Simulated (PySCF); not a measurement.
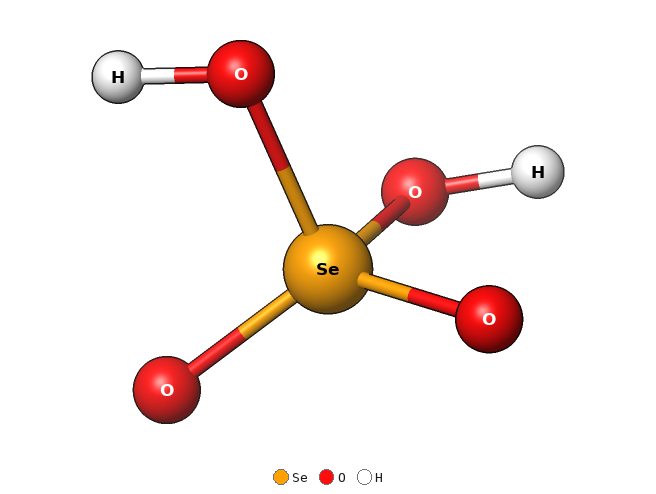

The picture shows a molecular structure as a ball-and-stick model. Every bond is drawn as one stick, whatever its order.

Give the formula.

Answer. H2O4Se, 7 atoms: 2 hydrogen, 4 oxygen and 1 selenium.

How many bonds of each kind are drawn?

Answer. 4 O–Se, 2 O–H. Sticks follow a distance rule.

Which point group does it belong to?

Answer. C2.

How many atoms are distinct by symmetry?

Answer. 4: 1 Se, 2 O, 2 O, 2 H.

More results for the same structure follow; atom numbers are the same in all pictures, views and colours differ. Computed geometry: PBE/def2-SVP optimisation.

**Vibrations**

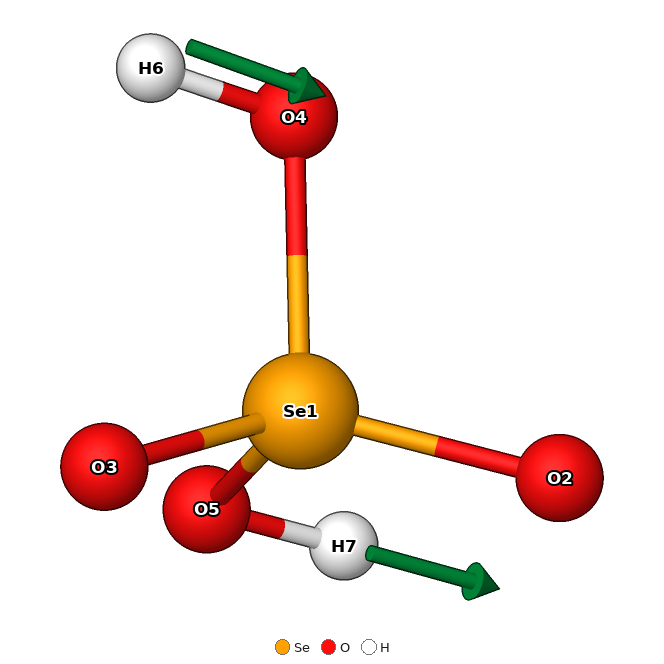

The arrows show one normal mode. Harmonic vibrations computed with RKS-based PBE, Se def2-SVP, O def2-SVP, H def2-SVP; non-relativistic; density fitting (PySCF 2.14.0) at a stationary point of the same level.

What kind of motion is it?

Answer. Mostly out-of-phase stretching of 2 O–H bonds.

At what wavenumber does it lie?

Answer. 3625 cm⁻¹, symmetry b in C2, infrared intensity 197 km/mol; it is mode 14 of 15 counted from the lowest.

**Thermal motion**

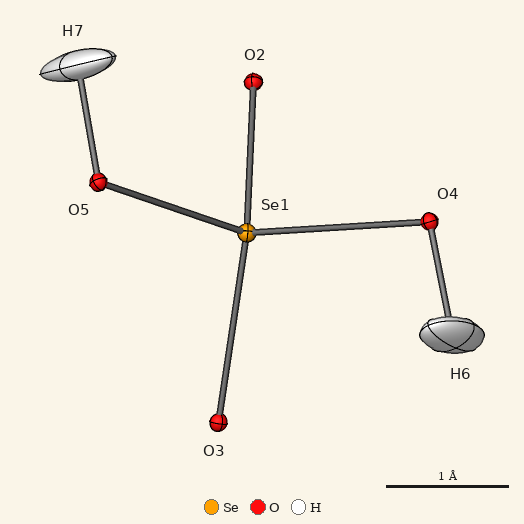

Displacement ellipsoids at the 50 % level, from the internal vibrations of the free molecule (harmonic, no overall translation or rotation; no half-axis is drawn under 0.075 Å). Vibrations computed with RKS-based PBE, Se def2-SVP, O def2-SVP, H def2-SVP; non-relativistic; density fitting (PySCF 2.14.0). Temperature: 0 K (zero-point motion alone).

Give the displacement parameters, one line for each set of equivalent atoms.

```csv
atom,U_eq (Å²),rms amplitudes (Å)
Se1,0.00020,"0.014, 0.014, 0.015"
"O2, O3",0.0017,"0.033, 0.045, 0.046"
"O4, O5",0.0019,"0.040, 0.042, 0.047"
"H6, H7",0.0313,"0.077, 0.138, 0.263"
```

**Dipole moment**

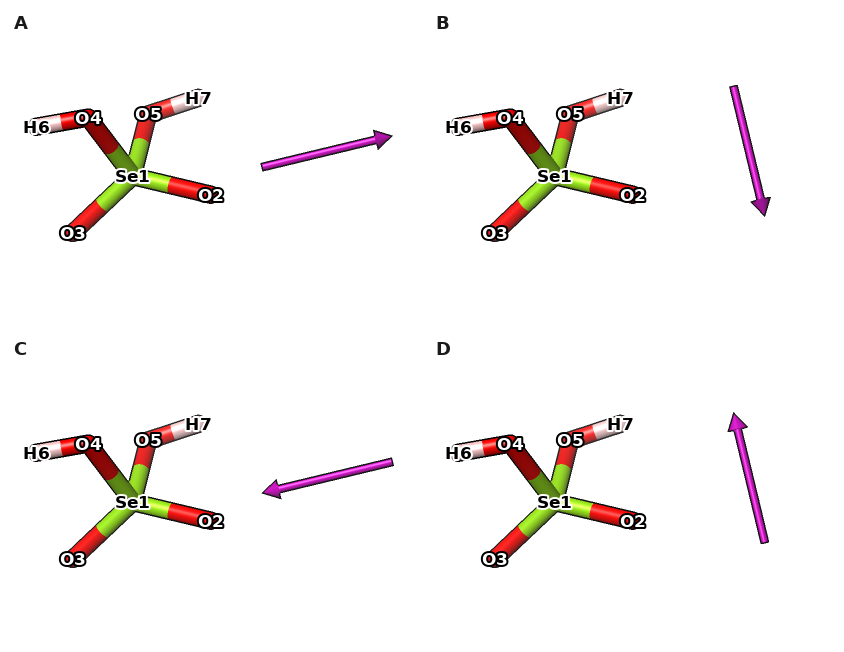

The same molecule four times, each with an arrow. Properties computed with RKS-based PBE, Se def2-SVP, O def2-SVP, H def2-SVP; non-relativistic; density fitting (PySCF 2.14.0).

Which arrow points along the dipole moment, from the negative to the positive end?

Answer. D. The dipole moment is 2.13 D; it points from the side of O2, O3 to the side of O4, O5, H6, H7 (the outermost atoms at the two ends).

Timing: the PySCF run behind this (7 atoms in its input) took 45 s on 4 threads (processor not recorded).
